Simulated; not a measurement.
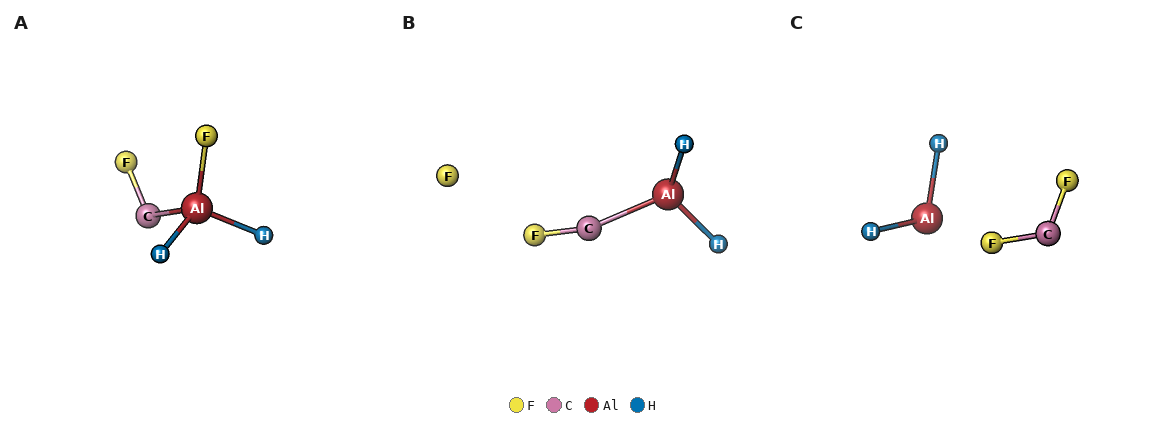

3 stationary structures of one formula. State: charge −1, singlet. Geometries: PBE-D4/def2-SVPD. Electronic energies: PBE-D4/def2-SVPD, without zero-point energy. No frequency run is at hand to confirm each as a minimum.

**Which is lowest in energy, and by how much?**

A is lowest; C lies 61.8 kcal/mol above it (C1), B lies 72.2 kcal/mol above it (C1).

Timing: 3 timed runs behind this (inputs of 6 atoms) needed 45 s to 2 min of wall time each, on 2 threads of Arm Neoverse N1. The hosts were shared, and the program was a development build.
